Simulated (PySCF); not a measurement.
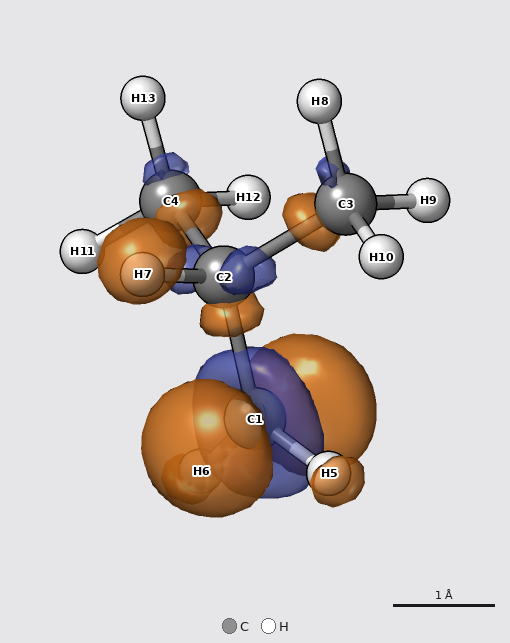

Figure. C₄H₉, doublet, SMILES `[CH2]C(C)C`. Fukui function f⁻ = ρ(N) − ρ(N−1) at fixed geometry, surfaces at ±0.06 e/Å³ (orange positive, blue negative).

Computed with PySCF, HF/def2-SVPD, geometry: GFN2-xTB. No frequency check shows the geometry to be a minimum. GFN2-xTB doesn't know the spin state, so this open-shell geometry is rough.

Input script:

```python
import numpy as np
from pyscf import gto, scf, dft
from pyscf.scf import atom_ks, atom_hf
from scipy.linalg import block_diag

def solve(mol, dm0=None, hcore=None):
    mf = scf.UHF(mol) if mol.spin else scf.RHF(mol)
    mf = mf.density_fit(auxbasis='def2-universal-jkfit')
    mf.conv_tol, mf.max_cycle = 1e-8, 80
    if hcore is not None:
        mf.get_hcore = lambda *args: hcore
    mf.kernel(dm0)
    if not mf.converged:
        mf = mf.newton().run(mf.mo_coeff, mf.mo_occ, max_cycle=30)
    assert mf.converged, 'SCF not converged'
    return mf

mol = gto.M(atom='''
C      0.00010    -1.46735    -0.09252
C     -0.00005    -0.06279     0.35737
C      1.26133     0.67364    -0.10540
C     -1.26140     0.67350    -0.10540
H      0.92198    -1.99763    -0.22813
H     -0.92176    -1.99773    -0.22813
H      0.00011    -0.04117     1.46432
H      1.27086     1.69165     0.27752
H      1.29362     0.71276    -1.19196
H      2.15380     0.16308     0.24825
H     -2.15381     0.16285     0.24826
H     -1.29369     0.71262    -1.19196
H     -1.27104     1.69152     0.27752
''', basis='def2-svpd', charge=0, spin=1, verbose=4)
mf = solve(mol)
out = dict(e0=mf.e_tot, dm0=mf.make_rdm1(), c=mf.mo_coeff, occ=mf.mo_occ, eps=mf.mo_energy)
for name, dq, spin in [('cation', 1, 0), ('anion', -1, 0)]:
    ion = mol.copy().set(charge=mol.charge + dq, spin=spin).build()
    mi = solve(ion)
    if spin and dq > 0 and mol.nao < 130:
        c, _, stable, _ = mi.stability(return_status=True)
        if not stable:
            mi = solve(ion, mi.make_rdm1(c, mi.mo_occ))
    print(name, 'vertical energy change / eV', (mi.e_tot - mf.e_tot) * 27.211386)
    out.update({'e_' + name: mi.e_tot, 'dm_' + name: mi.make_rdm1(), 's2_' + name: mi.spin_square()[0], 'eps_' + name: mi.mo_energy, 'occ_' + name: mi.mo_occ})
# spherically averaged free atoms, for the promolecule
atm = scf.atom_hf.get_atm_nrhf(mol)
pro = block_diag(*[(atm[a[0]][2] * atm[a[0]][3]) @ atm[a[0]][2].T for a in mol._atom])
np.savez('result.npz', pro=pro, **out)
```

Launched as:

```sh
OMP_NUM_THREADS=1 python input.py
```

The run took 8.2 s on 1 thread of Arm Neoverse V1, on a shared host, peak memory 0.35 GiB.

Partitions, critical points and surface values were worked out afterwards from this run's density.

On which atoms does the density change most on removal of an electron?

f⁻ (Hirshfeld-condensed) is largest on C1 (0.44); the vertical ionisation energy is 7.72 eV (to the singlet cation, which needn't be its lowest state). Condensed values hint at sites of electrophilic attack but needn't mark the atom that reacts. Orbital relaxation makes it negative in places (0.32 e in all).

```json
{"atom": "C1", "f⁻": "+0.44", "charge": "−0.08"}
{"atom": "C2", "f⁻": "+0.03", "charge": "−0.04"}
{"atom": "C3", "f⁻": "+0.03", "charge": "−0.11"}
{"atom": "C4", "f⁻": "+0.03", "charge": "−0.11"}
{"atom": "H5", "f⁻": "+0.11", "charge": "+0.04"}
{"atom": "H6", "f⁻": "+0.11", "charge": "+0.04"}
{"atom": "H7", "f⁻": "+0.08", "charge": "+0.04"}
{"atom": "H8", "f⁻": "+0.04", "charge": "+0.04"}
{"atom": "H9", "f⁻": "+0.02", "charge": "+0.04"}
{"atom": "H10", "f⁻": "+0.02", "charge": "+0.04"}
{"atom": "H11", "f⁻": "+0.02", "charge": "+0.04"}
{"atom": "H12", "f⁻": "+0.02", "charge": "+0.04"}
{"atom": "H13", "f⁻": "+0.04", "charge": "+0.04"}
```
